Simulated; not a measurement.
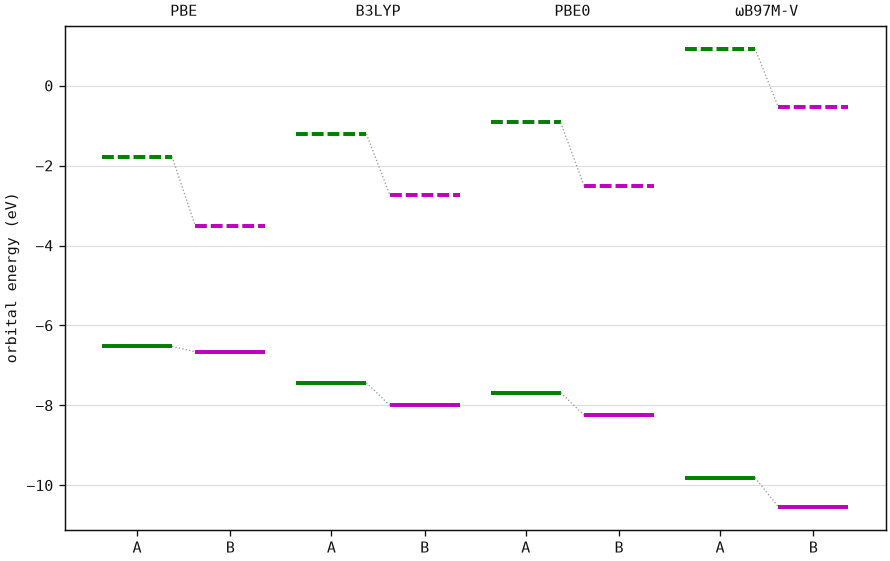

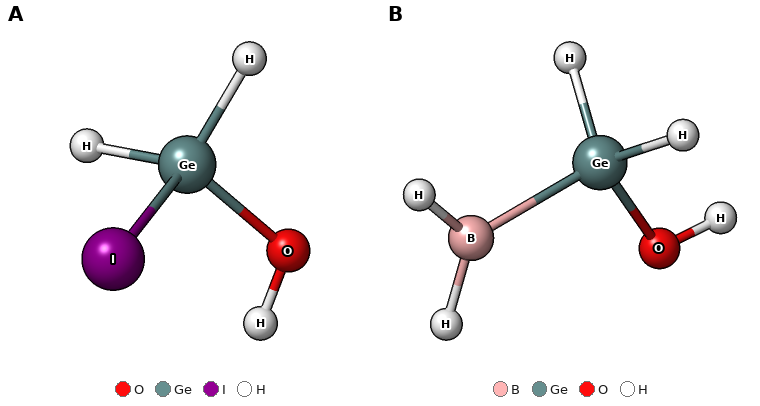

One change: A, GeH₃OI (SMILES [OH][GeH2][I]), becomes B, BGeH₅O (SMILES [BH2][GeH2][OH]). I on Ge is replaced by BH₂. HOMO (solid) and LUMO (dashed) computed in def2-TZVPP at PBE0-D4/def2-TZVP geometries, both minima by their frequencies, gas phase. Empty levels above zero depend strongly on the basis.

Question: What does the change do to HOMO and LUMO?

Answer: PBE: the HOMO falls by 0.14 eV, the LUMO falls by 1.74 eV, and the separation goes from 4.75 to 3.14 eV. B3LYP: the HOMO falls by 0.57 eV, the LUMO falls by 1.52 eV, and the separation goes from 6.23 to 5.27 eV. PBE0: the HOMO falls by 0.56 eV, the LUMO falls by 1.58 eV, and the separation goes from 6.76 to 5.74 eV. ωB97M-V: the HOMO falls by 0.73 eV, the LUMO falls by 1.46 eV, and the separation goes from 10.74 to 10.00 eV.

Question: Do the functionals agree on the effect?

Answer: They agree on the direction for both levels; the HOMO shift lies between −0.73 and −0.14 eV and the LUMO shift between −1.74 and −1.46 eV, while the separations themselves differ by up to 6.9 eV between functionals.

Caveats: core potentials past krypton; spin-orbit coupling is left out, and with I it can shift these values.
